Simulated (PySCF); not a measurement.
# Calculation of the molecule and its ions, with input and output: SiPH3O2

- system: SiPH3O2
- method: EOM-CCSD/ANO-RCC-VDZP, RHF, sfX2C (PySCF 2.14.0)

The geometry was optimised with B97-1/3-21G.

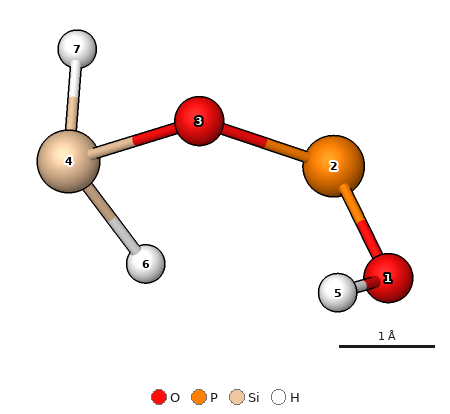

The input geometry (ball-and-stick view, seen at a tilt; atoms are numbered from 1 in the order of the input). Bond lengths as drawn: H–O 1.00 Å, H–Si 1.54 to 1.56 Å, O–P 1.66 to 1.68 Å and O–Si 1.87 Å.

The input (input.py)
```python
# OP1O[SiH2]1
import numpy
from pyscf import gto, scf, cc

mol = gto.M(
    atom=[
    ('O', (-1.919005, -0.102140, -1.242362)),
    ('P', (-0.240987, -0.061014, -1.307425)),
    ('O', (0.200090, -0.974108, 0.002343)),
    ('Si', (1.138192, 0.161589, 1.155409)),
    ('H', (-2.323391, -0.669946, -0.523656)),
    ('H', (0.539578, 1.485625, 0.579235)),
    ('H', (2.522909, 0.172522, 0.487622)),
],
    basis='ano-rcc-vdzp',
    spin=0,
    verbose=3,
    max_memory=1860,
)

mf = scf.RHF(mol)
mf = mf.x2c()
mf.kernel()

mycc = cc.CCSD(mf, frozen=12)
mycc.kernel()
e_tot = mycc.e_tot
print('Final energy', e_tot)

e, vec = mycc.ipccsd(nroots=4)
roots = numpy.atleast_1d(e) * 27.211386
print('EOM-IP-CCSD roots (eV)')
for i, w in enumerate(roots, 1):
    print('%3d %10.4f' % (i, w))
```

Hardware: 1 thread of Intel Xeon @ 2.50GHz (Skylake/Cascade Lake), 189 GiB of memory available, shared host.

Launch command:
```bash
OMP_NUM_THREADS=1 python input.py
```

The program's output
```
converged SCF energy = -782.685925432247
E(CCSD) = -783.3395228792563  E_corr = -0.6535974470091246
Final energy -783.3395228792563
EOM-IP-CCSD roots (eV)
  1     7.7924
  2    10.7919
  3    11.8272
  4    12.7516
```

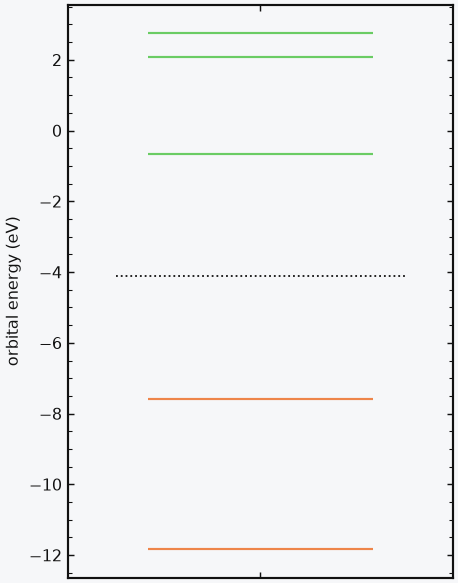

Orbital energies near the frontier (SCF reference); the dotted line parts filled from empty levels, and levels within 0.02 eV of each other stand side by side. Highest filled −7.59 eV, lowest empty −0.66 eV, 6.93 eV apart.

Results in brief

```tsv
quantity	value
outcome	converged
total energy	−783.339523 hartree
SCF energy	−782.685925 hartree
correlation energy	−0.653597 hartree
basis functions	79
T1 diagnostic	0.034
HOMO of the SCF reference	−7.59 eV
LUMO of the SCF reference	−0.66 eV
ionisation energy	7.79, 10.79, 11.83 eV
wall time	66 s
peak memory	0.3 GiB
```

The record of the run, not the program, notes: large T1 diagnostic.
